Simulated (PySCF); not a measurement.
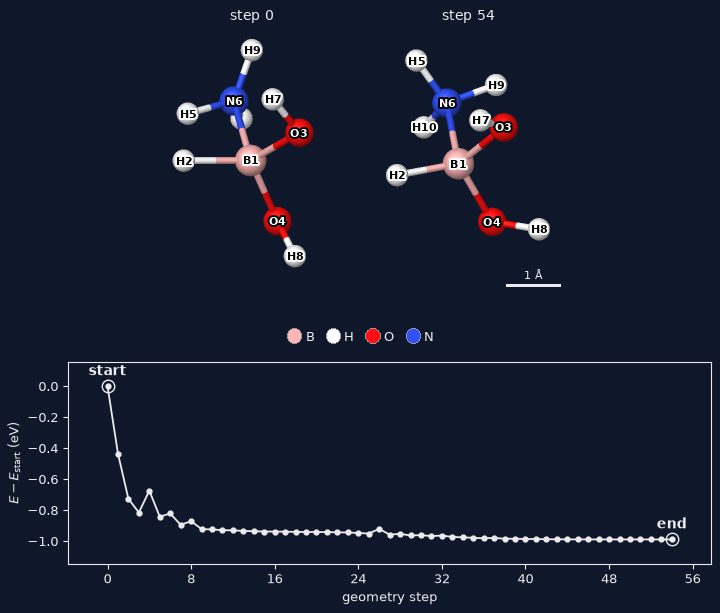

First and last geometry of a relaxation of BNH6O2 (started from a transition state, displaced along its imaginary mode), with the history of the run. A ball-and-stick model, seen from a free direction.

Theory: RKS PBE0-D4/def2-TZVP, density fitting (PySCF). 

**Read the history and describe the run.**

It converged. The largest move after the best rigid fit is that of H5, 1.04 Å. Largest moves by element: H 1.04 Å, O 0.24 Å, B 0.18 Å, N 0.08 Å. Among the contacts that change: B1–H2 1.320 → 1.224 Å, B1–N6 1.674 → 1.707 Å, B1–O3 1.454 → 1.433 Å, H5–N6 1.028 → 1.014 Å. Bond angles that change, for instance: B1–N6–H5 69.2° → 112.5°, H5–N6–H10 120.3° → 109.5°, B1–N6–H9 117.7° → 107.5°. Among other motions, groups turn about B1–N6 by about 55°, B1–O4 by about 50°, B1–O3 by about 35°. The energy falls by 0.988 eV in 54 geometry steps. The run took 8.1 min on 4 threads of Arm Neoverse V1, on a shared host.

```csv
step,"E − E(0), eV"
0,0.0000
1,-0.4353
2,-0.7264
3,-0.8148
4,-0.6731
5,-0.8417
6,-0.8208
7,-0.8941
8,-0.8705
9,-0.9216
10,-0.9237
12,-0.9296
15,-0.9376
17,-0.9382
19,-0.9402
22,-0.9421
24,-0.9465
26,-0.9199
29,-0.9627
31,-0.9667
33,-0.9720
35,-0.9776
38,-0.9839
40,-0.9854
42,-0.9868
45,-0.9880
47,-0.9882
49,-0.9883
52,-0.9883
54,-0.9884
```
